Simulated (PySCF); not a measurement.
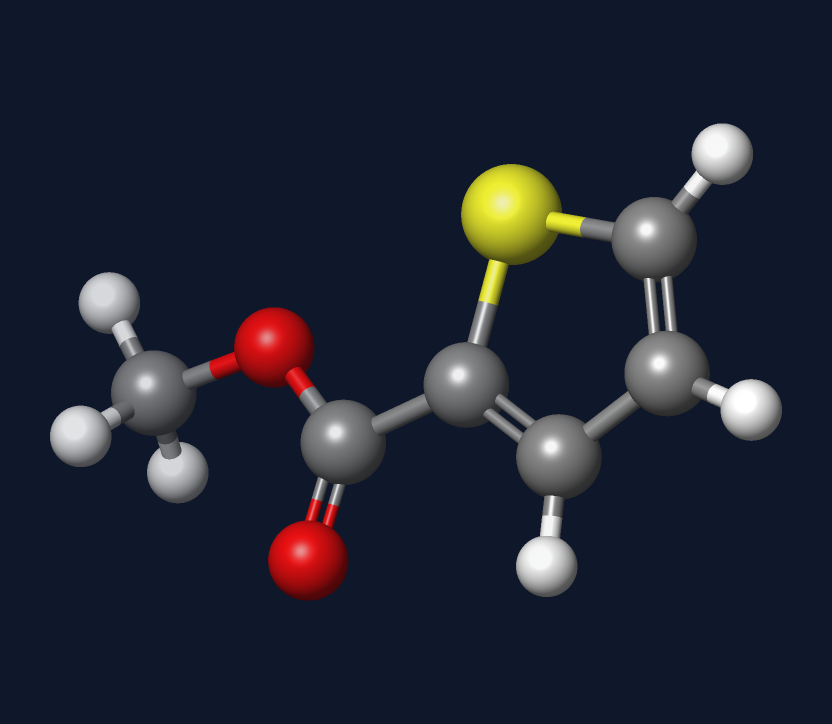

Double and triple bonds are drawn as two and three sticks. Colours: carbon grey, oxygen red, sulfur yellow, hydrogen white.

Computed geometry: PBE0-D3(BJ)/def2-SVP optimisation. No frequency run is at hand to confirm it as a minimum.

Description:

Formula C₆H₆O₂S. SMILES: `COC(=O)c1cccs1`. Independent rings (smallest set): 1 of 5 members, 1 of them aromatic. Among its groups: ester. Coordination: 1 C tetrahedral; 1 O bent; 5 C trigonal planar; 1 S bent.

The parts below concern this one geometry. Atoms keep their numbers from picture to picture.

**Dipole moment**

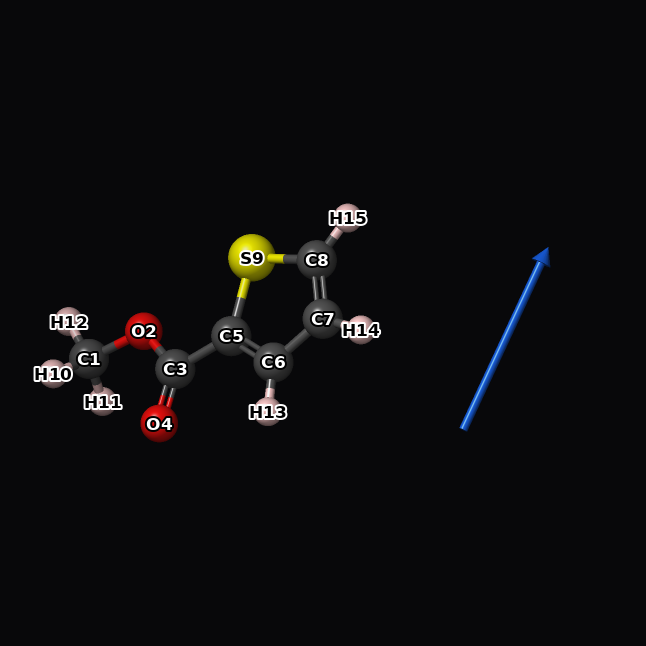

The arrow beside the molecule shows the direction of the dipole moment, from the negative to the positive end (its length means nothing). No frequency run is at hand to confirm it as a minimum. Properties computed with CAM-B3LYP/def2-SVPD in chloroform (IEF-PCM) (PySCF 2.14.0).

> How large is the dipole moment?

2.35 D; it points from the side of O4, H10, H11 to the side of H15 (the outermost atoms at the two ends).

**Excitation**

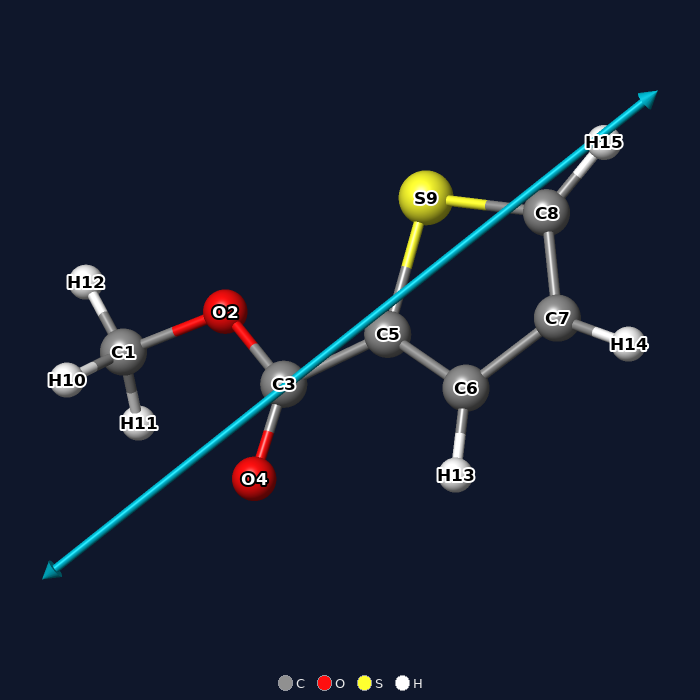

The double arrow shows the direction of the transition dipole to excited singlet state 1 (its length means nothing). No frequency run is at hand to confirm it as a minimum. Level of theory: TDDFT CAM-B3LYP/def2-SVPD, vertical, gas phase, core orbitals frozen in the response (PySCF 2.14.0).

> How is the transition polarised?

Nearly parallel to the C6–C7 bond.

> Where does the transition lie, and how strong is it?

5.08 eV (244 nm), oscillator strength 0.23, mainly HOMO → LUMO (weight 0.86); transition dipole 3.43 D.

**Charges**

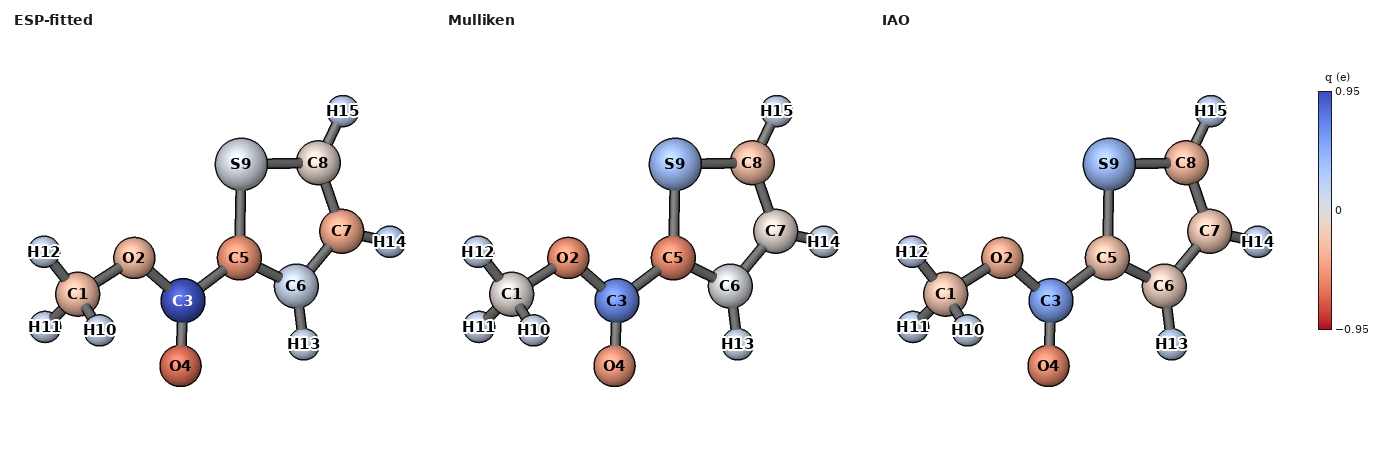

Atomic charges of one calculation by 3 schemes, on one colour scale. No frequency run is at hand to confirm it as a minimum. Level of theory: PBE0/pcSseg-1 in acetone (IEF-PCM) (PySCF 2.14.0).

> On which atom do the schemes disagree most?

On C3 (from 0.52 to 0.91 e).

List the charges (e), one line for each set of equivalent atoms. Atoms whose distances differ by more than 0.02 Å in this geometry are listed apart.

| atom | ESP-fitted | Mulliken | IAO |
| --- | --- | --- | --- |
| C1 | −0.27 | −0.04 | −0.21 |
| O2 | −0.29 | −0.49 | −0.34 |
| C3 | 0.91 | 0.64 | 0.52 |
| O4 | −0.62 | −0.46 | −0.51 |
| C5 | −0.47 | −0.52 | −0.24 |
| C6 | 0.13 | 0.03 | −0.15 |
| C7 | −0.38 | −0.05 | −0.19 |
| C8 | −0.08 | −0.26 | −0.30 |
| S9 | 0.05 | 0.35 | 0.38 |
| H10 | 0.14 | 0.13 | 0.16 |
| H11 | 0.14 | 0.13 | 0.16 |
| H12 | 0.16 | 0.15 | 0.17 |
| H13 | 0.12 | 0.11 | 0.18 |
| H14 | 0.22 | 0.12 | 0.18 |
| H15 | 0.20 | 0.16 | 0.19 |

**Ring current**

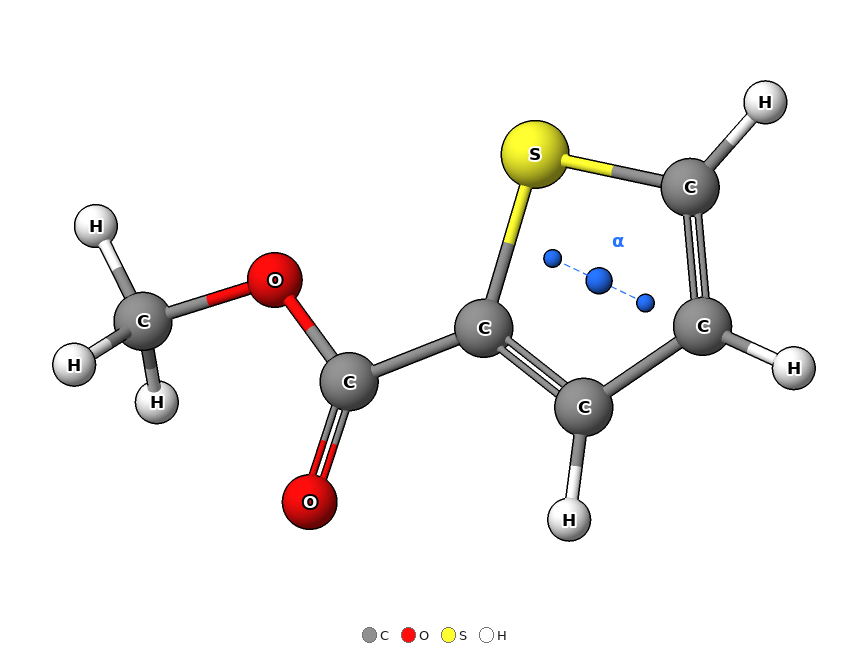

The small points mark where nucleus-independent chemical shifts (NICS) were computed: at the centre of each lettered ring and 1 Å above and below it. No frequency run is at hand to confirm it as a minimum. Properties computed with GIAO PBE0/pcSseg-1 NMR shielding, non-relativistic, IEF-PCM acetone (PySCF 2.14.0).

Give NICS(0), NICS(1) and the out-of-plane component NICS(1)zz for each ring (means of the two sides).

```tsv
ring	members	NICS(0)	NICS(1)	NICS(1)zz
α	C4S	−12.2	−11.4	−26.1
```

Values in ppm.

> What do the values say about the ring currents?

Ring α: diatropic, as in an aromatic ring. NICS is one index among several.

Mulliken values depend strongly on the basis set and can even reverse the polarity of a bond.

Wall times with 15 atoms in the input: PBE0/pcSseg-1 NMR shielding, 78 s; TDDFT CAM-B3LYP/def2-SVPD (2 runs), 1.8 to 2.2 min each; PBE0-D3(BJ)/def2-SVP geometry optimisation, 5.6 min. They ran on one thread (processor not recorded). Each time covers all that its run computed.
